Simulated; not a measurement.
# C$_{2}$H$_{7}$Al: nudged elastic band (part 2 of 2)

Continued. System: C$_{2}$H$_{7}$Al. Method: RKS PBE0-D4/6-31G*. It belongs to a series of runs on one base structure; here: band between the two ends.

Geometry of the input (Å):
```
Al 0.4895  0.0624  -0.1478
C  0.9274  -0.0202  1.7644
H  0.0492  -0.1315  2.4097
H  1.6040  -0.8591  1.9774
H  1.4609  0.8848  2.0858
H  1.6932  0.1886  -1.2006
C  -1.3673  -0.0156  -0.7845
H  -1.8403  -0.9661  -0.5020
H  -1.9810  0.7734  -0.3297
H  -1.4515  0.0833  -1.8723
```

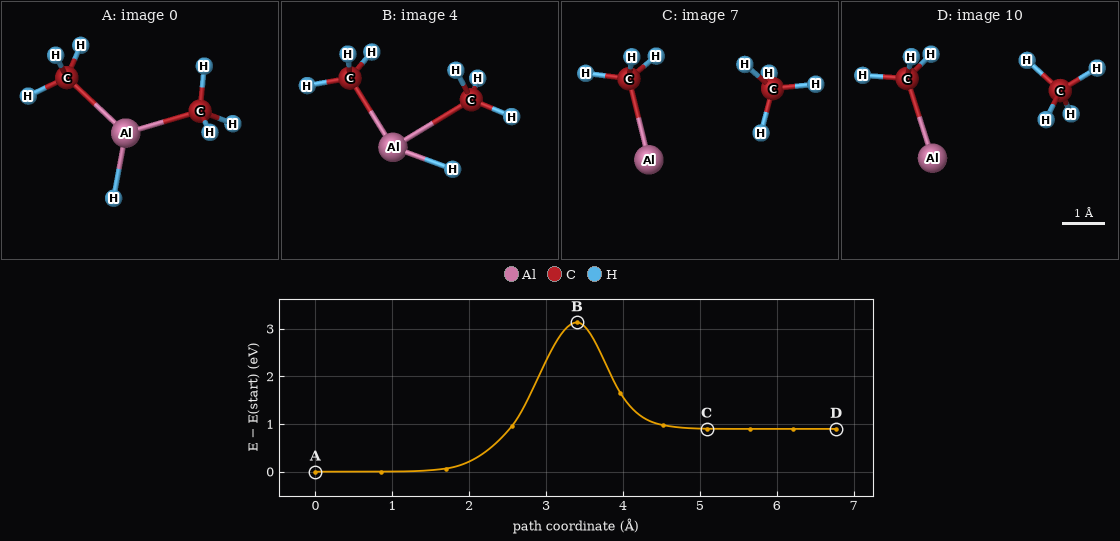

*Images of the last band (counted from 0; ball-and-stick, seen at a tilt) above the energy along the path; the line is a cubic interpolation that uses the forces.*

The highest image is number 4, 3.134 eV above the start and 2.236 eV above the end (the climbing image); the end lies 0.898 eV above the start. The path is 6.77 Å long. The band converged in 18 iterations.

```
Total energy: -8775.71963786 eV, -322.5017482951 hartree
Atom 0 at     0.648371    -0.113393    -0.815580 Å, force    -0.009165    -0.007503    -0.013686 eV/Å
Atom 1 at     0.893116    -0.065834     1.424177 Å, force    -0.005408     0.013937     0.013446 eV/Å
Atom 2 at     0.161876    -0.820257     1.743305 Å, force     0.002779     0.002803    -0.008068 eV/Å
Atom 3 at     1.811088    -0.196233     2.004172 Å, force    -0.001296    -0.000053    -0.008991 eV/Å
Atom 4 at     0.505573     0.946372     1.607773 Å, force     0.002555    -0.008725     0.008024 eV/Å
Atom 5 at     1.951355    -0.275975     0.080941 Å, force    -0.004000     0.000398     0.002880 eV/Å
Atom 6 at    -1.309403     0.102771    -0.697750 Å, force     0.023134     0.008151     0.012706 eV/Å
Atom 7 at    -1.732426    -0.758900    -0.166120 Å, force    -0.007418    -0.003089    -0.002204 eV/Å
Atom 8 at    -1.547088     0.997314    -0.108898 Å, force    -0.002064    -0.002487    -0.000590 eV/Å
Atom 9 at    -1.798363     0.184133    -1.671720 Å, force     0.000883    -0.003433    -0.003518 eV/Å
Dipole moment:    -0.233981     0.030365     0.139133 e Å
this run last wrote the band of iteration 18 to [file]
```

## The last band as extended XYZ (Å, eV, eV/Å)
```
10
Properties=species:S:1:pos:R:3:forces:R:3 image=0 energy=-8778.85357
Al    0.4895    0.0624   -0.1478   -0.0048  -0.0050  -0.0043
C     0.9274   -0.0202    1.7644    0.0137   0.0003   0.0100
H     0.0492   -0.1315    2.4097   -0.0091   0.0003  -0.0001
H     1.6040   -0.8591    1.9774   -0.0004   0.0039  -0.0036
H     1.4609    0.8848    2.0858    0.0002  -0.0025  -0.0044
H     1.6932    0.1886   -1.2006   -0.0074   0.0017   0.0065
C    -1.3673   -0.0156   -0.7845    0.0106   0.0043  -0.0141
H    -1.8403   -0.9661   -0.5020   -0.0019  -0.0046   0.0015
H    -1.9810    0.7734   -0.3297    0.0012   0.0027   0.0044
H    -1.4515    0.0833   -1.8723   -0.0022  -0.0011   0.0040
10
Properties=species:S:1:pos:R:3:forces:R:3 image=1 energy=-8778.85106
Al    0.5052   -0.0496   -0.1598   -0.0021   0.0037   0.0021
C     0.9316   -0.0253    1.7574    0.0010   0.0010  -0.0034
H     0.1558   -0.5034    2.3673   -0.0003   0.0019   0.0022
H     1.8887   -0.5102    1.9817    0.0005  -0.0027   0.0006
H     1.0138    1.0110    2.1161    0.0028  -0.0004   0.0015
H     1.6986   -0.1212   -1.2281   -0.0012  -0.0002   0.0009
C    -1.3582    0.0392   -0.7750    0.0009  -0.0007  -0.0007
H    -1.9145   -0.8594   -0.4743   -0.0010  -0.0015  -0.0024
H    -1.8887    0.8876   -0.3224   -0.0007  -0.0008  -0.0001
H    -1.4480    0.1313   -1.8627    0.0001  -0.0003  -0.0008
10
Properties=species:S:1:pos:R:3:forces:R:3 image=2 energy=-8778.78671
Al    0.6049   -0.1129   -0.2546   -0.0001   0.0199   0.0580
C     0.8496   -0.0304    1.6782   -0.0151  -0.0160   0.0730
H     0.1883   -0.7634    2.1600    0.0343   0.0172   0.0908
H     1.8709   -0.2048    2.0274    0.0164   0.0025   0.0382
H     0.5264    0.9549    2.0407    0.0261   0.0000   0.0910
H     1.8979   -0.3184   -1.1708   -0.0943  -0.0025  -0.2060
C    -1.2834    0.0873   -0.7522    0.0057  -0.0071   0.0060
H    -1.8302   -0.7448   -0.2841   -0.0338   0.0012  -0.0517
H    -1.6510    0.9912   -0.2445   -0.0325   0.0015  -0.0514
H    -1.5894    0.1413   -1.7998    0.0934  -0.0167  -0.0479
10
Properties=species:S:1:pos:R:3:forces:R:3 image=3 energy=-8777.90419
Al    0.6336   -0.1161   -0.4106   -0.0074  -0.0060   1.1284
C     0.7923   -0.0380    1.5151   -0.3234   0.0423   0.2501
H     0.1060   -0.7794    1.9326   -0.1685   0.1018   0.5191
H     1.7913   -0.1913    1.9380   -0.0903  -0.0087  -0.1361
H     0.4482    0.9652    1.7889   -0.1706   0.0474   0.5154
H     2.1704   -0.3210   -0.5536    0.5922  -0.1291  -1.6943
C    -1.2912    0.0899   -0.7510    0.0661  -0.0208  -0.1604
H    -1.7302   -0.7545   -0.1950    0.0120   0.0287  -0.1282
H    -1.5457    0.9775   -0.1491    0.0174  -0.0396  -0.1349
H    -1.7906    0.1679   -1.7150    0.0725  -0.0159  -0.1590
10
Properties=species:S:1:pos:R:3:forces:R:3 image=4 energy=-8775.71961
Al    0.6484   -0.1134   -0.8156   -0.0092  -0.0075  -0.0137
C     0.8931   -0.0658    1.4242   -0.0054   0.0139   0.0134
H     0.1619   -0.8203    1.7433    0.0028   0.0028  -0.0081
H     1.8111   -0.1962    2.0042   -0.0013  -0.0001  -0.0090
H     0.5056    0.9464    1.6078    0.0026  -0.0087   0.0080
H     1.9514   -0.2760    0.0809   -0.0040   0.0004   0.0029
C    -1.3094    0.1028   -0.6977    0.0231   0.0082   0.0127
H    -1.7324   -0.7589   -0.1661   -0.0074  -0.0031  -0.0022
H    -1.5471    0.9973   -0.1089   -0.0021  -0.0025  -0.0006
H    -1.7984    0.1841   -1.6717    0.0009  -0.0034  -0.0035
10
Properties=species:S:1:pos:R:3:forces:R:3 image=5 energy=-8777.19483
Al    0.6242   -0.0929   -1.0967   -0.1365   0.0052  -1.5411
C     1.0273   -0.0879    1.4011    0.7069  -0.0832  -0.1016
H     0.2499   -0.8366    1.6337    0.4578  -0.0102  -0.5498
H     1.8429   -0.2030    2.1051    0.1586   0.0237   0.5781
H     0.5686    0.9050    1.5426    0.3795  -0.1562  -0.4173
H     1.6947   -0.2273    0.4077   -1.4127   0.1995   1.8062
C    -1.3087    0.1074   -0.6795    0.0301   0.0184   0.0963
H    -1.7401   -0.7639   -0.1690   -0.0632  -0.0186   0.0258
H    -1.5617    0.9995   -0.0917   -0.0563   0.0201   0.0245
H    -1.8130    0.1996   -1.6530   -0.0643   0.0015   0.0790
10
Properties=species:S:1:pos:R:3:forces:R:3 image=6 energy=-8777.87655
Al    0.5082    0.1408   -1.4935   -0.0622   0.0219  -0.2297
C     1.1177   -0.1242    1.4984    0.0415  -0.0042   0.0615
H     0.3999   -0.9467    1.5365    0.0461  -0.0083  -0.0038
H     1.8747   -0.2456    2.2741   -0.0027  -0.0042   0.1258
H     0.5900    0.8234    1.6305    0.0437  -0.0018   0.0082
H     1.6542   -0.1270    0.5358   -0.0323  -0.0119   0.0972
C    -1.3425    0.1204   -0.7312   -0.0031   0.0109  -0.0367
H    -1.6313   -0.8277   -0.2538    0.0342   0.0002  -0.0148
H    -1.5631    0.9231   -0.0124    0.0391  -0.0035  -0.0194
H    -2.0238    0.2637   -1.5841   -0.1043   0.0008   0.0115
10
Properties=species:S:1:pos:R:3:forces:R:3 image=7 energy=-8777.95203
Al    0.3185    0.4025   -1.7710   -0.0104   0.0019  -0.0164
C     1.2076   -0.1554    1.5828   -0.0018  -0.0035   0.0085
H     0.5235   -1.0026    1.4942    0.0061  -0.0006   0.0036
H     1.8836   -0.3148    2.4261   -0.0009  -0.0027   0.0103
H     0.6329    0.7601    1.7425    0.0071   0.0004   0.0009
H     1.8042   -0.0632    0.6685    0.0094   0.0020   0.0068
C    -1.4245    0.1346   -0.8277    0.0000   0.0016  -0.0051
H    -1.5196   -0.8756   -0.4015    0.0019   0.0010  -0.0036
H    -1.5688    0.8434    0.0015    0.0017   0.0002  -0.0038
H    -2.2732    0.2709   -1.5152   -0.0132  -0.0003  -0.0012
10
Properties=species:S:1:pos:R:3:forces:R:3 image=8 energy=-8777.95545
Al    0.2290    0.5813   -1.7875    0.0010   0.0004   0.0005
C     1.2756   -0.1439    1.6337    0.0004  -0.0027  -0.0094
H     0.4540   -0.8303    1.4148    0.0011  -0.0038   0.0075
H     1.8304   -0.5039    2.5035   -0.0049  -0.0026   0.0019
H     0.8734    0.8500    1.8455    0.0023   0.0021  -0.0043
H     1.9541   -0.0907    0.7765    0.0014   0.0062   0.0025
C    -1.4912    0.1078   -0.8849    0.0010   0.0012  -0.0024
H    -1.5388   -0.9588   -0.6167   -0.0008   0.0000   0.0012
H    -1.6426    0.6767    0.0449   -0.0014  -0.0009   0.0012
H    -2.3599    0.3118   -1.5296   -0.0001   0.0001   0.0012
10
Properties=species:S:1:pos:R:3:forces:R:3 image=9 energy=-8777.95550
Al    0.1986    0.8104   -1.6679    0.0005   0.0000   0.0002
C     1.2969   -0.1729    1.6321   -0.0011  -0.0001  -0.0021
H     0.3460   -0.6684    1.4210    0.0007  -0.0017   0.0010
H     1.7095   -0.5634    2.5657   -0.0011   0.0002   0.0007
H     1.1361    0.9039    1.7319    0.0012   0.0003  -0.0008
H     2.0054   -0.3627    0.8206    0.0007   0.0010   0.0009
C    -1.5114    0.1199   -0.8938   -0.0001   0.0003  -0.0004
H    -1.4638   -0.9580   -0.6756   -0.0003   0.0000  -0.0002
H    -1.7751    0.6244    0.0481   -0.0001  -0.0002   0.0001
H    -2.3582    0.2668   -1.5818   -0.0003   0.0002   0.0006
10
Properties=species:S:1:pos:R:3:forces:R:3 image=10 energy=-8777.95537
Al    0.1382    1.0170   -1.5461   -0.0037  -0.0014   0.0020
C     1.3215   -0.1862    1.6395    0.0020  -0.0062   0.0033
H     0.2740   -0.4456    1.4641    0.0082  -0.0020   0.0024
H     1.6463   -0.6207    2.5890   -0.0072   0.0078  -0.0172
H     1.4315    0.9007    1.6843    0.0036  -0.0068  -0.0029
H     1.9437   -0.5824    0.8316   -0.0077   0.0074   0.0128
C    -1.5328    0.1179   -0.9114    0.0014   0.0001   0.0012
H    -1.3763   -0.9510   -0.6994   -0.0028   0.0061  -0.0004
H    -1.9262    0.5724    0.0110    0.0028  -0.0053  -0.0056
H    -2.3359    0.1781   -1.6622    0.0035   0.0003   0.0044
```

## Results in brief

```csv
quantity,value
outcome,converged
"highest image above the start",3.134 eV
"highest image above the end",2.236 eV
wall time,5.6 min
peak memory,0.13 GiB
```

## Notes

Whether the highest image is a saddle point, and of what order, was not checked.

Hardware: one thread of Arm Neoverse V2. The host was shared, and the program was a development build.
